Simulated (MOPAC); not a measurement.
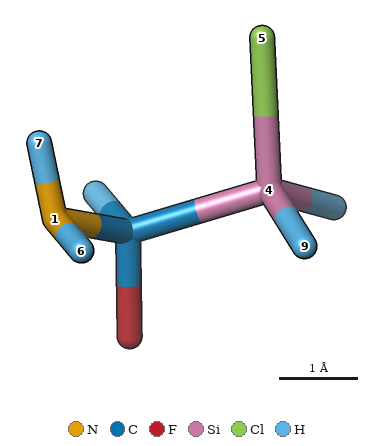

Fig. 1: The input geometry (stick view, seen at a tilt; atoms are numbered from 1 in the order of the input). Bond lengths as drawn: Cl–Si 2.02 Å, C–F 1.39 Å, C–H 1.10 Å, C–N 1.44 Å, C–Si 1.94 Å, H–N 1.01 Å and H–Si 1.46 Å.

## Geometry relaxation of CH5ClFNSi (part 1 of 2)

CH5ClFNSi, SMILES NC(F)[SiH2]Cl, computed with PM6, closed shell, COSMO solvent hexane (MOPAC 23.2.5).

The geometry comes from this level: GFN2-xTB.

## What the program printed
```
Step          Energy          fmax
BFGS:    0        -3.456138        1.854997
BFGS:    1        -3.529835        0.486540
BFGS:    2        -3.546185        0.293450
BFGS:    3        -3.553965        0.228377
BFGS:    4        -3.558364        0.155195
BFGS:    5        -3.560674        0.116436
BFGS:    6        -3.562014        0.114870
BFGS:    7        -3.563238        0.128769
BFGS:    8        -3.564812        0.130045
BFGS:    9        -3.566537        0.143129
BFGS:   10        -3.567835        0.119228
BFGS:   11        -3.569306        0.121014
BFGS:   12        -3.570795        0.115224
BFGS:   13        -3.572429        0.153132
BFGS:   14        -3.574786        0.127246
BFGS:   15        -3.575879        0.066382
BFGS:   16        -3.576546        0.079079
BFGS:   17        -3.577132        0.084347
BFGS:   18        -3.577509        0.082584
BFGS:   19        -3.578079        0.062237
BFGS:   20        -3.578617        0.056763
BFGS:   21        -3.578294        0.071542
BFGS:   22        -3.578793        0.080856
BFGS:   23        -3.579584        0.049444
converged: True
energy / eV: -3.579584
forces (eV/A):
N     0.00368    0.00858    0.01701
C    -0.00201   -0.01550    0.00084
F     0.01471    0.01603    0.00396
Si   -0.04338    0.01949   -0.01354
Cl    0.04748   -0.01090    0.00139
H     0.00962   -0.00376   -0.02132
H    -0.00499    0.00736    0.01959
H    -0.01916   -0.01814   -0.01133
H    -0.00215    0.01622   -0.00336
H    -0.00382   -0.01939    0.00675
dipole (e A): [ 0.0843  0.0048 -0.4684]
HOMO -9.339 eV, LUMO -0.878 eV, gap 8.461 eV
final positions (A):
N    -0.258736    1.101087    1.234982
C    -0.195815   -0.269274    0.671187
F     0.653457   -0.964989    1.519647
Si    0.407032   -0.623071   -1.114766
Cl   -0.991533    0.372334   -2.297130
H     0.581912    1.642106    1.043786
H    -1.049573    1.615139    0.850889
H    -1.212589   -0.743477    0.835069
H     1.739167   -0.069832   -1.362167
H     0.326668   -2.060013   -1.381497
```

## Trajectory as extended XYZ (Å, eV, eV/Å), 22 of the 24 frames kept, from step=0 to step=23
```
10
Properties=species:S:1:pos:R:3:forces:R:3 step=0 energy=-3.45614
N    -0.2541    1.0747    1.1665    0.2009   1.3334   0.7797
C    -0.2190   -0.2959    0.7197    0.5549  -1.3798  -1.1087
F     0.6611   -0.9746    1.5519    0.0050   0.0664   0.0005
Si    0.3579   -0.5920   -1.1114    0.5637  -0.4810   0.8186
Cl   -0.9643    0.3981   -2.2682   -0.5921   0.4150  -0.4914
H     0.6197    1.5513    0.9711    0.0732   0.3639   0.0337
H    -1.0148    1.5753    0.7267   -0.1479   0.3116  -0.0181
H    -1.2041   -0.7366    0.9278   -0.7274  -0.5083   0.1178
H     1.6762    0.0144   -1.2678    0.0879   0.0135  -0.0746
H     0.3415   -2.0147   -1.4163   -0.0181  -0.1348  -0.0575
10
Properties=species:S:1:pos:R:3:forces:R:3 step=1 energy=-3.52983
N    -0.2512    1.0938    1.1776    0.0259  -0.2698   0.2466
C    -0.2111   -0.3156    0.7038    0.0895   0.0831  -0.1127
F     0.6612   -0.9736    1.5519    0.0375  -0.0057   0.0093
Si    0.3659   -0.5989   -1.0997    0.3127  -0.2515   0.2377
Cl   -0.9727    0.4040   -2.2752   -0.3170   0.2105  -0.2422
H     0.6207    1.5565    0.9715    0.1370   0.4334  -0.0194
H    -1.0169    1.5797    0.7265   -0.0354   0.2821  -0.0253
H    -1.2145   -0.7439    0.9295   -0.3614  -0.3252   0.0183
H     1.6774    0.0146   -1.2688    0.1172   0.0119  -0.0613
H     0.3412   -2.0167   -1.4171   -0.0060  -0.1687  -0.0511
10
Properties=species:S:1:pos:R:3:forces:R:3 step=2 energy=-3.54618
N    -0.2503    1.0919    1.1835    0.0156  -0.1452   0.0410
C    -0.2084   -0.3170    0.6996   -0.1350   0.1152   0.1432
F     0.6618   -0.9736    1.5520    0.0209  -0.0138  -0.0097
Si    0.3725   -0.6042   -1.0939    0.1333  -0.1092  -0.0213
Cl   -0.9794    0.4085   -2.2804   -0.1485   0.0850  -0.0924
H     0.6232    1.5647    0.9713   -0.0087   0.2921   0.0268
H    -1.0179    1.5852    0.7260    0.0917   0.1480   0.0663
H    -1.2222   -0.7505    0.9301   -0.1053  -0.2004  -0.0521
H     1.6796    0.0148   -1.2700    0.1337   0.0080  -0.0572
H     0.3411   -2.0198   -1.4181    0.0022  -0.1796  -0.0446
10
Properties=species:S:1:pos:R:3:forces:R:3 step=3 energy=-3.55396
N    -0.2494    1.0901    1.1871    0.0112   0.0217  -0.0455
C    -0.2100   -0.3168    0.7001   -0.1547   0.0636   0.1555
F     0.6625   -0.9738    1.5518   -0.0133  -0.0051  -0.0248
Si    0.3781   -0.6088   -1.0917   -0.0119  -0.0103  -0.1114
Cl   -0.9855    0.4123   -2.2846   -0.0262  -0.0048   0.0120
H     0.6238    1.5741    0.9719   -0.1012   0.1465   0.0567
H    -1.0162    1.5905    0.7274    0.1318   0.0616   0.1160
H    -1.2277   -0.7576    0.9292    0.0304  -0.1102  -0.0708
H     1.6834    0.0151   -1.2718    0.1238  -0.0046  -0.0518
H     0.3411   -2.0250   -1.4195    0.0101  -0.1583  -0.0359
10
Properties=species:S:1:pos:R:3:forces:R:3 step=4 energy=-3.55836
N    -0.2486    1.0901    1.1888    0.0003   0.0879  -0.0420
C    -0.2133   -0.3161    0.7026   -0.0800   0.0256   0.0559
F     0.6625   -0.9740    1.5513   -0.0402   0.0074  -0.0279
Si    0.3813   -0.6119   -1.0919   -0.0802   0.0316  -0.1037
Cl   -0.9897    0.4145   -2.2871    0.0408  -0.0539   0.0655
H     0.6222    1.5825    0.9733   -0.1144   0.0465   0.0614
H    -1.0129    1.5950    0.7304    0.0951   0.0336   0.1179
H    -1.2308   -0.7641    0.9274    0.0806  -0.0460  -0.0592
H     1.6880    0.0151   -1.2738    0.0835  -0.0262  -0.0442
H     0.3413   -2.0311   -1.4210    0.0144  -0.1067  -0.0236
10
Properties=species:S:1:pos:R:3:forces:R:3 step=5 energy=-3.56067
N    -0.2481    1.0913    1.1895   -0.0137   0.0654   0.0030
C    -0.2164   -0.3151    0.7046    0.0077   0.0162  -0.0504
F     0.6618   -0.9739    1.5504   -0.0501   0.0178  -0.0245
Si    0.3820   -0.6135   -1.0937   -0.0704   0.0252  -0.0602
Cl   -0.9918    0.4150   -2.2875    0.0584  -0.0668   0.0754
H     0.6193    1.5889    0.9754   -0.0738  -0.0028   0.0510
H    -1.0093    1.5988    0.7344    0.0213   0.0413   0.0914
H    -1.2315   -0.7692    0.9253    0.0795  -0.0034  -0.0400
H     1.6924    0.0146   -1.2760    0.0271  -0.0511  -0.0363
H     0.3417   -2.0369   -1.4224    0.0141  -0.0419  -0.0094
10
Properties=species:S:1:pos:R:3:forces:R:3 step=7 energy=-3.56324
N    -0.2488    1.0940    1.1911   -0.0301  -0.0257   0.0586
C    -0.2182   -0.3120    0.7030    0.0663   0.0353  -0.1046
F     0.6585   -0.9728    1.5483   -0.0172   0.0198  -0.0151
Si    0.3801   -0.6144   -1.0980    0.0459  -0.0411   0.0149
Cl   -0.9910    0.4120   -2.2841    0.0080  -0.0298   0.0227
H     0.6137    1.5949    0.9799    0.0201  -0.0075   0.0320
H    -1.0061    1.6052    0.7428   -0.0799   0.0557   0.0440
H    -1.2282   -0.7739    0.9212    0.0251   0.0301  -0.0323
H     1.6972    0.0107   -1.2801   -0.0443  -0.0771  -0.0299
H     0.3428   -2.0437   -1.4240    0.0061   0.0404   0.0098
10
Properties=species:S:1:pos:R:3:forces:R:3 step=8 energy=-3.56481
N    -0.2502    1.0952    1.1934   -0.0291  -0.0476   0.0539
C    -0.2175   -0.3091    0.6992    0.0543   0.0417  -0.0678
F     0.6559   -0.9715    1.5465    0.0165   0.0164  -0.0135
Si    0.3798   -0.6158   -1.1007    0.1022  -0.0672   0.0441
Cl   -0.9898    0.4090   -2.2809   -0.0309  -0.0015  -0.0182
H     0.6105    1.5980    0.9838    0.0519  -0.0047   0.0302
H    -1.0062    1.6105    0.7495   -0.1038   0.0376   0.0301
H    -1.2249   -0.7756    0.9175   -0.0088   0.0450  -0.0448
H     1.6988    0.0060   -1.2834   -0.0530  -0.0780  -0.0312
H     0.3436   -2.0467   -1.4247    0.0006   0.0583   0.0172
10
Properties=species:S:1:pos:R:3:forces:R:3 step=9 energy=-3.56654
N    -0.2522    1.0963    1.1969   -0.0194  -0.0421   0.0255
C    -0.2160   -0.3050    0.6937    0.0219   0.0405   0.0015
F     0.6531   -0.9696    1.5440    0.0529   0.0134  -0.0135
Si    0.3812   -0.6185   -1.1033    0.1149  -0.0641   0.0563
Cl   -0.9889    0.4052   -2.2775   -0.0578   0.0182  -0.0505
H     0.6074    1.6015    0.9891    0.0588  -0.0058   0.0327
H    -1.0082    1.6174    0.7582   -0.0990  -0.0029   0.0269
H    -1.2210   -0.7767    0.9122   -0.0389   0.0597  -0.0646
H     1.6999   -0.0011   -1.2881   -0.0291  -0.0659  -0.0361
H     0.3447   -2.0494   -1.4252   -0.0042   0.0489   0.0218
10
Properties=species:S:1:pos:R:3:forces:R:3 step=10 energy=-3.56784
N    -0.2545    1.0971    1.2006   -0.0030  -0.0109  -0.0081
C    -0.2142   -0.3007    0.6886   -0.0101   0.0264   0.0647
F     0.6514   -0.9676    1.5414    0.0745   0.0127  -0.0135
Si    0.3842   -0.6221   -1.1048    0.0686  -0.0257   0.0472
Cl   -0.9890    0.4019   -2.2750   -0.0570   0.0178  -0.0585
H     0.6053    1.6045    0.9948    0.0383  -0.0100   0.0367
H    -1.0117    1.6236    0.7672   -0.0688  -0.0501   0.0311
H    -1.2179   -0.7765    0.9058   -0.0560   0.0685  -0.0799
H     1.7007   -0.0090   -1.2933    0.0205  -0.0441  -0.0421
H     0.3457   -2.0512   -1.4253   -0.0070   0.0153   0.0224
10
Properties=species:S:1:pos:R:3:forces:R:3 step=11 energy=-3.56931
N    -0.2564    1.0978    1.2036    0.0128   0.0225  -0.0246
C    -0.2128   -0.2967    0.6854   -0.0267   0.0057   0.0894
F     0.6515   -0.9656    1.5389    0.0747   0.0138  -0.0108
Si    0.3879   -0.6255   -1.1050   -0.0039   0.0249   0.0227
Cl   -0.9901    0.3993   -2.2740   -0.0346   0.0028  -0.0457
H     0.6042    1.6067    1.0004    0.0066  -0.0105   0.0376
H    -1.0160    1.6277    0.7754   -0.0305  -0.0843   0.0350
H    -1.2164   -0.7749    0.8988   -0.0597   0.0677  -0.0806
H     1.7018   -0.0166   -1.2985    0.0701  -0.0210  -0.0458
H     0.3464   -2.0524   -1.4249   -0.0088  -0.0218   0.0229
10
Properties=species:S:1:pos:R:3:forces:R:3 step=12 energy=-3.57079
N    -0.2583    1.0990    1.2065    0.0249   0.0421  -0.0189
C    -0.2114   -0.2923    0.6834   -0.0261  -0.0171   0.0761
F     0.6531   -0.9631    1.5361    0.0545   0.0161  -0.0055
Si    0.3918   -0.6286   -1.1046   -0.0752   0.0735  -0.0103
Cl   -0.9919    0.3966   -2.2739   -0.0015  -0.0185  -0.0228
H     0.6033    1.6088    1.0071   -0.0256  -0.0023   0.0312
H    -1.0216    1.6305    0.7848    0.0088  -0.1028   0.0334
H    -1.2162   -0.7717    0.8897   -0.0536   0.0586  -0.0642
H     1.7044   -0.0252   -1.3051    0.1059  -0.0002  -0.0453
H     0.3469   -2.0539   -1.4240   -0.0121  -0.0494   0.0265
10
Properties=species:S:1:pos:R:3:forces:R:3 step=13 energy=-3.57243
N    -0.2599    1.1006    1.2098    0.0300   0.0341   0.0079
C    -0.2102   -0.2875    0.6824   -0.0100  -0.0322   0.0291
F     0.6560   -0.9599    1.5327    0.0175   0.0163   0.0016
Si    0.3951   -0.6309   -1.1043   -0.1089   0.0983  -0.0438
Cl   -0.9942    0.3932   -2.2744    0.0285  -0.0356  -0.0022
H     0.6021    1.6113    1.0154   -0.0481   0.0155   0.0171
H    -1.0280    1.6317    0.7960    0.0384  -0.1000   0.0239
H    -1.2172   -0.7668    0.8782   -0.0376   0.0422  -0.0311
H     1.7092   -0.0351   -1.3135    0.1085   0.0125  -0.0382
H     0.3472   -2.0565   -1.4223   -0.0183  -0.0513   0.0357
10
Properties=species:S:1:pos:R:3:forces:R:3 step=14 energy=-3.57479
N    -0.2610    1.1022    1.2133    0.0259  -0.0006   0.0417
C    -0.2092   -0.2833    0.6818    0.0104  -0.0301  -0.0261
F     0.6591   -0.9566    1.5296   -0.0207   0.0102   0.0080
Si    0.3966   -0.6314   -1.1048   -0.0773   0.0813  -0.0601
Cl   -0.9960    0.3895   -2.2750    0.0371  -0.0363   0.0009
H     0.6002    1.6142    1.0234   -0.0496   0.0372  -0.0018
H    -1.0335    1.6311    0.8071    0.0463  -0.0766   0.0095
H    -1.2189   -0.7615    0.8667   -0.0159   0.0243   0.0059
H     1.7157   -0.0443   -1.3222    0.0704   0.0122  -0.0258
H     0.3471   -2.0597   -1.4199   -0.0265  -0.0215   0.0478
10
Properties=species:S:1:pos:R:3:forces:R:3 step=15 energy=-3.57588
N    -0.2612    1.1028    1.2162    0.0164  -0.0310   0.0549
C    -0.2084   -0.2810    0.6811    0.0238  -0.0155  -0.0522
F     0.6606   -0.9544    1.5279   -0.0408  -0.0013   0.0079
Si    0.3965   -0.6304   -1.1062   -0.0115   0.0384  -0.0526
Cl   -0.9966    0.3865   -2.2756    0.0243  -0.0223  -0.0127
H     0.5982    1.6169    1.0284   -0.0364   0.0474  -0.0124
H    -1.0361    1.6292    0.8141    0.0342  -0.0487   0.0006
H    -1.2203   -0.7577    0.8596    0.0016   0.0115   0.0267
H     1.7209   -0.0499   -1.3280    0.0205   0.0048  -0.0158
H     0.3465   -2.0620   -1.4174   -0.0321   0.0167   0.0556
```

Timing: the MOPAC run behind this (10 atoms in its input) took 2.1 s of wall time on one thread of Arm Neoverse N1. The host was shared with other jobs, which can slow a run.
